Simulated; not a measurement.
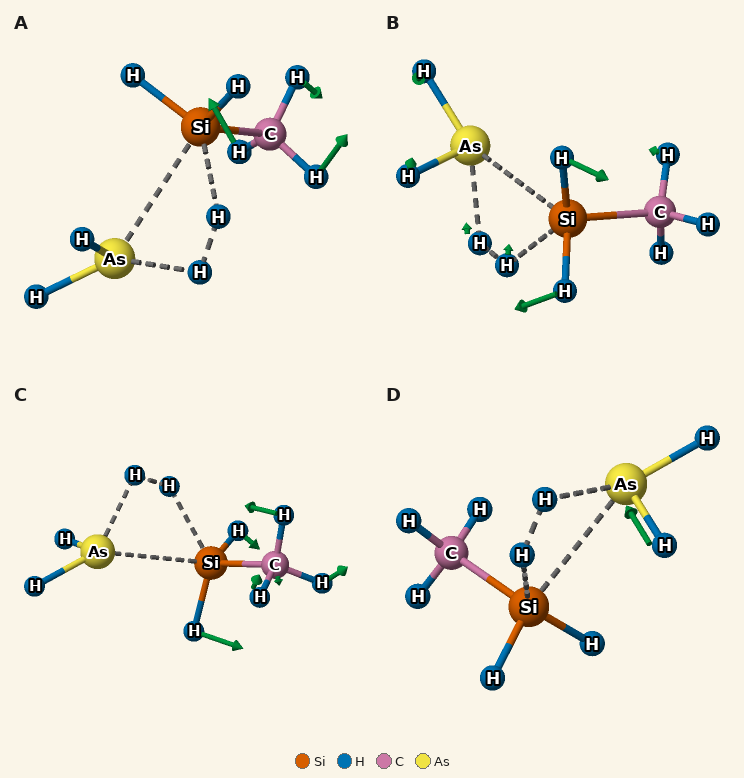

4 normal modes of one molecule or complex, as arrows. Broken sticks mark bonds that form or break. Harmonic vibrations computed with RKS PBE0-D4/def2-TZVP at a stationary point of the same level. It is a saddle point of order 1.

Match the panels to the wavenumbers 645 cm⁻¹, 866 cm⁻¹, 1451 cm⁻¹, 2246 cm⁻¹.

Answer. A: 1451 cm⁻¹
B: 645 cm⁻¹
C: 866 cm⁻¹
D: 2246 cm⁻¹

The PBE0-D4/def2-TZVP vibrational analysis behind this (12 atoms in its input) took 2.6 min of wall time on 4 threads (processor not recorded). The program was a development build.
